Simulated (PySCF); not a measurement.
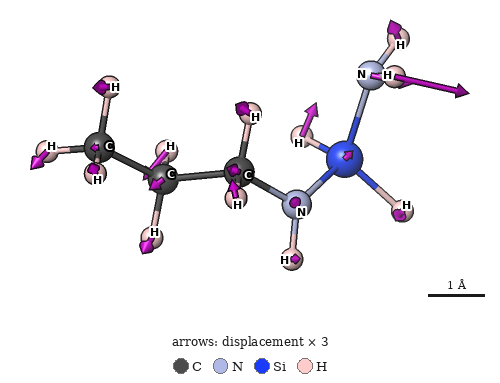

A relaxation of C3H12N2Si. The starting structure is drawn; purple arrows show the displacements, 3 times their true length. The two geometries are superimposed by the best rigid fit.

Style: ball-and-stick. Shown at a tilt.

The start comes from GFN2-xTB. Its atoms were then displaced at random by about 0.01 Å.

All numbers below come from PySCF 2.14.0, density-fitted response routines, PBE0-D3(BJ)/def2-SVP geometry optimisation, gas phase. 

Which element moves most?

Answer. Hydrogen: up to 0.47 Å, against 0.27 Å for nitrogen.

What did the optimiser do to the structure, and how much energy did it gain?

Answer. The largest move after the best rigid fit is that of an H atom, 0.47 Å. Largest moves by element: H 0.47 Å, N 0.27 Å, C 0.12 Å, Si 0.08 Å. Near-neighbour distances that change, for instance: H–Si 1.455 → 1.501 Å, C–N 1.400 → 1.445 Å, C–H 1.075 → 1.103 Å, H–Si 1.478 → 1.502 Å. Bond angles that change, for instance: Si–N–H 113.4° → 117.8°, Si–N–H 117.4° → 121.3°, N–Si–N 104.7° → 108.4°. Among other motions, groups turn about N–Si by about 20°. The energy falls by 20.4 kJ/mol in 7 geometry steps.

Cost: the PBE0-D3(BJ)/def2-SVP geometry optimisation behind this (18 atoms in its input) needed 1.9 min of wall time on one thread of Arm Neoverse N1, with a peak memory of 0.58 GiB. The host was shared with other jobs.
